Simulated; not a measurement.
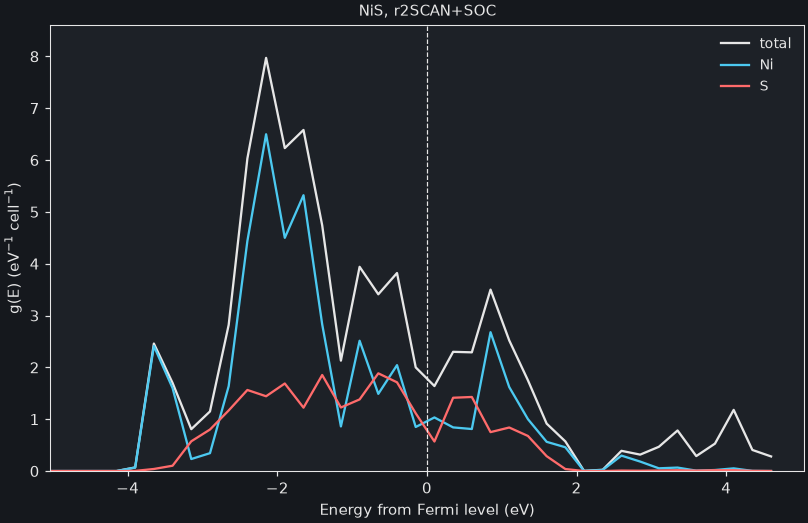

Density of states. Energies are counted from the Fermi level. The partial curves are projected on Löwdin-orthogonalised atomic shells.

Structure: NiS, space group P4/mmm (No. 123), 2 atoms in the cell, a structure borrowed from another compound.

Method: DFT with r2SCAN, PAW plane waves, spin-orbit coupling, 7×7×4 k mesh, 500 eV cutoff, Fermi-Dirac smearing of 0.1 eV.

> What is the density of states at the Fermi level?

It is a metal. The density of states at the Fermi level is about 1.8 per eV and cell (mean within 0.25 eV), or 0.91 per atom.

> Where is the tallest peak in the window, and which states make it?

The tallest peak in the window is at −2.2 eV; by projected weight it is Ni (80 %) and S (20 %).

The run is magnetic, with a net spin moment of 0.7 μB a cell, so time reversal doesn't pair the spinor levels. The structure was built from a prototype or by substitution, so it need not be a known phase. The cell is at −12 GPa in this functional.

Timing: the run behind this (2 atoms in its input) took 75 s of wall time on 2 threads (processor not recorded). The command was `dft run input.yaml --threads 2 --pin off --max-ram 5120MiB --backend cpu --events-out ev --progress --plain --runs-dir out`. The program was a development build.
